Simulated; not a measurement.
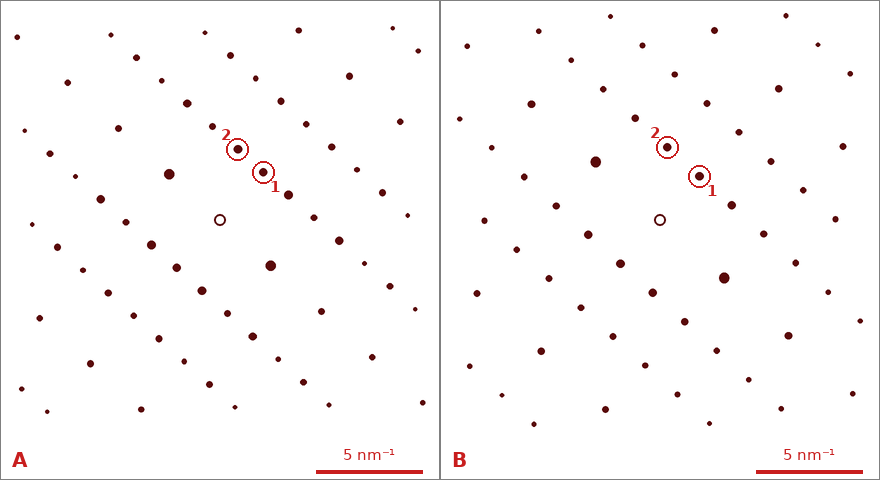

Kinematic electron diffraction patterns (200 kV, B = 0.5 Å², same scale) along [010] of the run's own cell, for the start and the end of one relaxation of YbC with DFT PBE, scalar-relativistic, plane waves, PAW. k mesh 10×10×6. The start is a generated model structure, and the relaxation ends in the nearest stationary point of its symmetry, not necessarily the ground state. Spot 1 is -1 0 0 and spot 2 is -1 0 1 in both.

Start structure:

```yaml
crystal:
  lattice:
    - [3.78472, 0.00000, 0.00000]
    - [-1.89236, 3.27766, 0.00000]
    - [0.00000, 0.00000, 6.19850]
  atoms:
    - { symbol: Yb, position: [0.66667, 0.33333, 0.00000] }
    - { symbol: Yb, position: [0.33333, 0.66667, 0.50000] }
    - { symbol: C, position: [0.66667, 0.33333, 0.62520] }
    - { symbol: C, position: [0.33333, 0.66667, 0.12520] }
```

> Which pattern belongs to the start structure, and which to the relaxed one?

A is the start: its cell gives d(1) = 3.278 Å, d(2) = 2.898 Å and an angle of 27.9°. B is the relaxed structure, with d(1) = 3.585 Å (+9.4 %), d(2) = 2.891 Å (-0.2 %) and 36.2°.

> Name reflections whose intensity changes strongly on relaxation.

1 0 3 goes from 39 to 14 % of the strongest spot; 2 0 3 goes from 20 to 9.2 % of the strongest spot.

> What did the relaxation do to the structure and the energy?

The volume changed by -5.6 % to 18.14 Å³ an atom; with the mean shift removed, the atoms moved by up to 0.31 Å relative to the cell; the space group went from P6_3mc (No. 186) to P6_3/mmc (No. 194); the free energy fell by 200 meV an atom. Relaxed cell: a = 4.139 Å, b = 4.139 Å, c = 4.890 Å, α = 90.00°, β = 90.00°, γ = 120.00°.

Time and hardware: the PBE cell relaxation behind this (4 atoms in its input) needed 7.6 min on 2 threads of Arm Neoverse V1, with a peak memory of 0.52 GiB. The command was `dft run input.yaml --threads 2 --pin off --max-ram 2662MiB --backend cpu --events-out ev --progress --plain --runs-dir out`. The host was shared with other jobs. The program was a development build.
